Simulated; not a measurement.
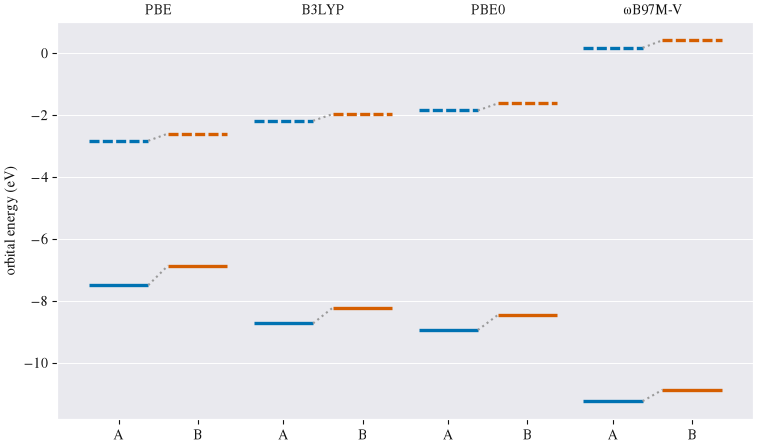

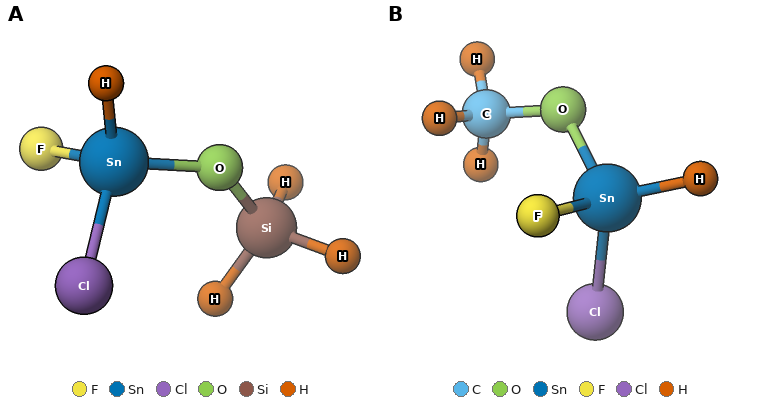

One change: A, SnSiH₄OClF (SMILES [F][Sn@@H]([Cl])[O][SiH3]), becomes B, CH₄ClFOSn (SMILES C[O][Sn@@H]([F])[Cl]). SiH₃ on O is replaced by CH₃. HOMO (solid) and LUMO (dashed) computed in def2-TZVPP at PBE0-D4/def2-TZVP geometries, both minima by their frequencies, gas phase. Empty levels above zero depend strongly on the basis.

**What does the change do to HOMO and LUMO?**

PBE: the HOMO rises by 0.63 eV, the LUMO rises by 0.23 eV, and the separation goes from 4.66 to 4.26 eV. B3LYP: the HOMO rises by 0.51 eV, the LUMO rises by 0.22 eV, and the separation goes from 6.54 to 6.25 eV. PBE0: the HOMO rises by 0.48 eV, the LUMO rises by 0.23 eV, and the separation goes from 7.09 to 6.84 eV. ωB97M-V: the HOMO rises by 0.37 eV, the LUMO rises by 0.24 eV, and the separation goes from 11.41 to 11.29 eV.

**Do the functionals agree on the effect?**

They agree on the direction for both levels; the HOMO shift lies between 0.37 and 0.63 eV and the LUMO shift between 0.22 and 0.24 eV, while the separations themselves differ by up to 7.0 eV between functionals.

Known limits of this run: core potentials past krypton; spin-orbit coupling is left out, and with Sn it can shift these values; one conformer of each flexible molecule.
